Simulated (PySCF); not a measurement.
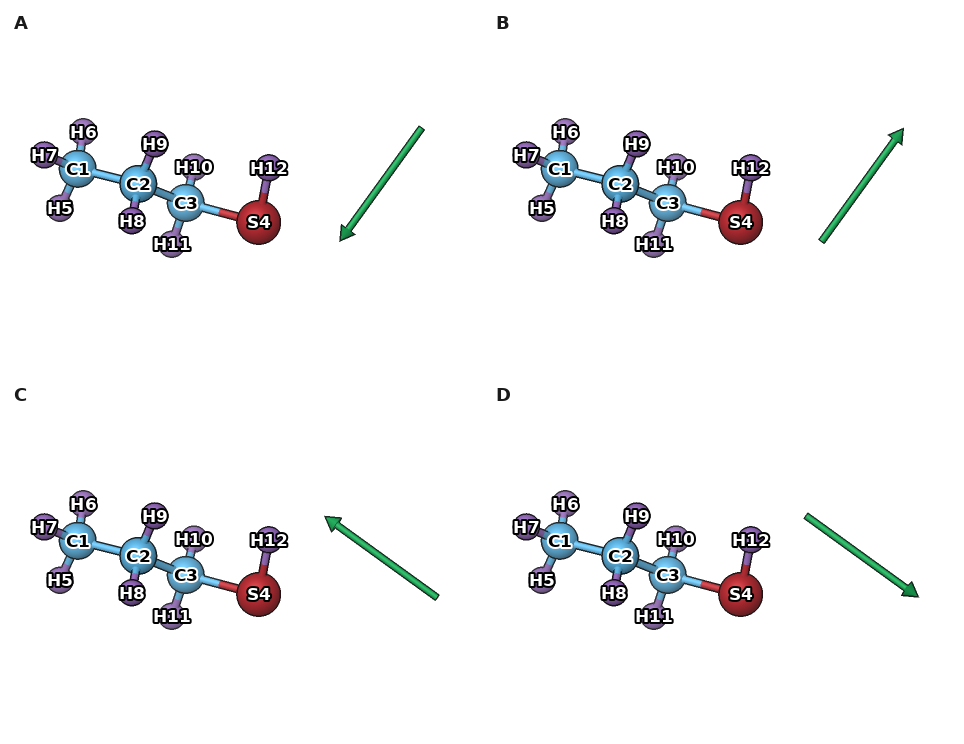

The same molecule four times, each with an arrow. The computed structure is the end point of a GFN2-xTB optimisation. No frequency run is at hand to confirm it as a minimum. Level of theory: CAM-B3LYP/def2-SVPD, gas phase (PySCF 2.14.0).

Which arrow points along the dipole moment, from the negative to the positive end?

Answer. C. The dipole moment is 1.82 D; it points from the side of S4 to the side of H7 (the outermost atoms at the two ends).

Cost: the TDDFT CAM-B3LYP/def2-SVPD run behind this (12 atoms in its input) needed 16 s (wall time) on one thread (processor not recorded).
